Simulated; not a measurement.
# C6H16FeN6 (trans-Fe(CN)2(en)2): what the fields show

Input file:

```
crystal:
  periodic: [false, false, false]
  atoms:
    - {symbol: Fe, position_ang: [-0.000066, 0.000125, -0.000103]}
    - {symbol: C, position_ang: [0.000716, -0.000084, 1.922267]}
    - {symbol: N, position_ang: [0.001775, -0.000139, 3.101230]}
    - {symbol: C, position_ang: [-0.000315, -0.000509, -1.922478]}
    - {symbol: N, position_ang: [0.000154, -0.002898, -3.101438]}
    - {symbol: N, position_ang: [2.023779, 0.081140, 0.001619]}
    - {symbol: C, position_ang: [2.398540, 1.460677, -0.360462]}
    - {symbol: C, position_ang: [1.452926, 2.403219, 0.360465]}
    - {symbol: N, position_ang: [0.074625, 2.024238, -0.001955]}
    - {symbol: H, position_ang: [2.375804, -0.144070, 0.936509]}
    - {symbol: H, position_ang: [2.450180, -0.570697, -0.660208]}
    - {symbol: H, position_ang: [3.449831, 1.699468, -0.114859]}
    - {symbol: H, position_ang: [2.266077, 1.558913, -1.450719]}
    - {symbol: H, position_ang: [1.551348, 2.270828, 1.450711]}
    - {symbol: H, position_ang: [1.688471, 3.455296, 0.115125]}
    - {symbol: H, position_ang: [-0.151479, 2.375691, -0.936837]}
    - {symbol: H, position_ang: [-0.578663, 2.448635, 0.659737]}
    - {symbol: N, position_ang: [-2.023918, -0.080861, 0.002708]}
    - {symbol: C, position_ang: [-2.398925, -1.460217, -0.359790]}
    - {symbol: C, position_ang: [-1.452934, -2.403083, 0.360230]}
    - {symbol: N, position_ang: [-0.074817, -2.023975, -0.002704]}
    - {symbol: H, position_ang: [-2.375365, 0.143949, 0.937910]}
    - {symbol: H, position_ang: [-2.450753, 0.571291, -0.658526]}
    - {symbol: H, position_ang: [-3.450086, -1.699079, -0.113728]}
    - {symbol: H, position_ang: [-2.266988, -1.557990, -1.450151]}
    - {symbol: H, position_ang: [-1.550793, -2.271198, 1.450587]}
    - {symbol: H, position_ang: [-1.688645, -3.455036, 0.114520]}
    - {symbol: H, position_ang: [0.150701, -2.374748, -0.938005]}
    - {symbol: H, position_ang: [0.578828, -2.448857, 0.658312]}
basis:
  gaussian: {orbitals: def2-TZVP, fitting: {mean_field: def2-universal-jkfit}, initial_orbitals: start.molden}
hamiltonian: {xc: pbe0, dispersion: d4}
scf: {omitted_lower_state_checks: [starts]}
output: {orbitals: {seedname: orbitals}}
```

Run with:

```sh
dft run in.yaml --threads 2 --pin off --events-out ev --progress --plain --max-ram 22528MiB --backend cuda --devices 0, --max-vram 18GiB
```

Geometry: r2SCAN-D4/def2-SVP.

Theory: RKS PBE0-D4/def2-TZVP.

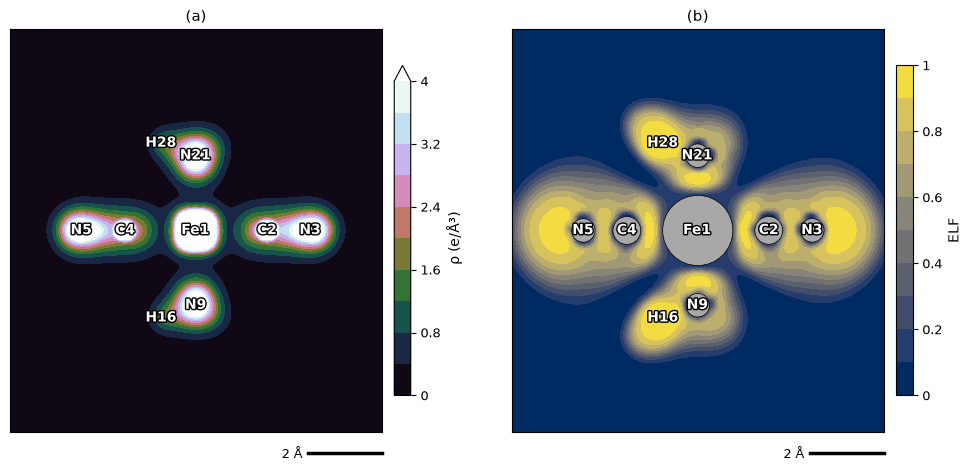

Figure 1. (a) electron density; (b) ELF on the plane of atoms C4, Fe1 and N9. Grey discs cover the atomic cores in the ELF map.

> What does the map show?

- The section cuts through Fe, C, N and H sites.
- C–N (1.18 Å): the density is about 3.6 e/Å³ at the midpoint; the ELF peaks at about 0.85 between the atoms; a short, multiple covalent bond.
- C–Fe (1.92 Å): ρ at the midpoint is about 0.74 e/Å³; the ELF peaks at about 0.95 in the valence shell of C, 0.7 Å from its nucleus, and is about 0.25 at the midpoint.
- Fe–N (2.03 Å): the density is about 0.52 e/Å³ at the midpoint; the ELF peaks at about 0.95 in the valence shell of N, 0.7 Å from its nucleus, and is about 0.20 at the midpoint.
- N–H (1.02 Å): ρ is about 2.9 e/Å³ halfway; the ELF climbs to about 1 towards the hydrogen, as it does in any bond to H: an ordinary covalent bond to hydrogen.
- The ELF also peaks beside N5 and N3, away from the bonds: lone-pair regions.

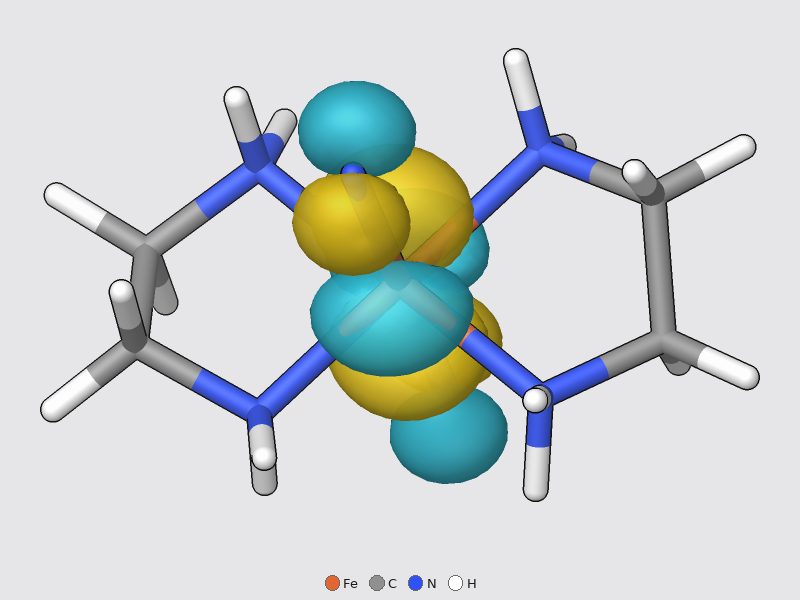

Figure 2. The HOMO at ±0.1 Å⁻³ᐟ² (yellow and cyan are the two phases), seen at a tilt.

> Describe this orbital and give its energy.

It lies mainly on Fe1 (about 75 %), N3 (about 5 %) and N5 (about 5 %). Its energy is −5.31 eV.

Time and hardware: the PBE0-D4/def2-TZVP single point behind this (29 atoms in its input) took 2.5 s on one NVIDIA H100 GPU, with 2 threads of AMD EPYC 7R13. The host and GPU were shared, so the time is rough. The program was a development build.
